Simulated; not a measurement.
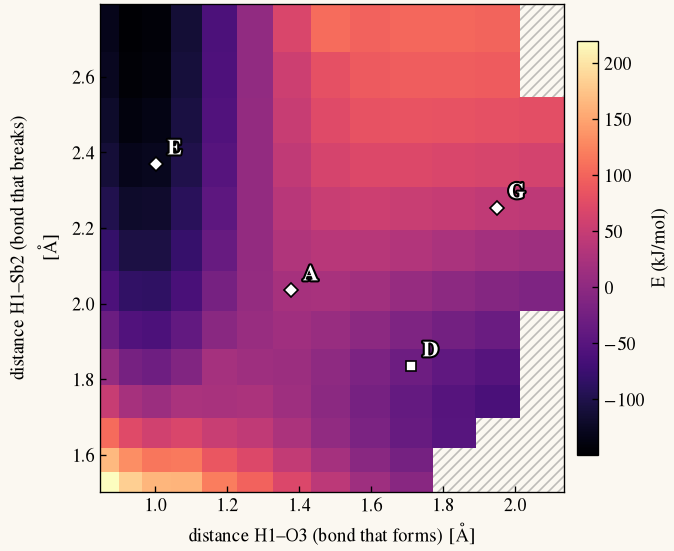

The reacting system H4O2Sb (fragments H₃Sb + HO₂ where the first distance is long, H₂O₂ + H₂Sb where the second is long), spin multiplicity 2. First axis: distance H1–O3 (bond that forms). Second axis: distance H1–Sb2 (bond that breaks). Relaxed at each point: all other coordinates. The grid has 13 × 13 points. At 13 points there is no value. Points are written as (first, second). All energies are given in kJ/mol relative to a guessed transition structure relaxed with its forming and breaking bonds held. Energies and slopes of some neighbouring points disagree (a jump in structure or state, or too coarse a mesh). In part of the range the unrestricted reference is strongly spin-contaminated. Computed with an electronic-structure code, UHF/def2-SVP.

The picture shows one coloured cell a grid point, hatched blanks where no value was computed, lettered points.

> Is E the lowest point of the computed grid?

No. E lies 20 kJ/mol above the lowest grid point, which is at (0.927 Å, 2.730 Å).

> Rank the lettered points by energy, lowest first.

E (−129 kJ/mol), D (−31 kJ/mol), A (22 kJ/mol), G (45 kJ/mol).

The run behind this (7 atoms in its input) took 51 min of wall time on one thread of Arm Neoverse V1. The command was `dft run input.yaml --threads 1 --pin off --max-ram 2560MiB --backend cpu --events-out ev --progress --plain --runs-dir out`. The host was shared, so the time is rough. The program was a development build.
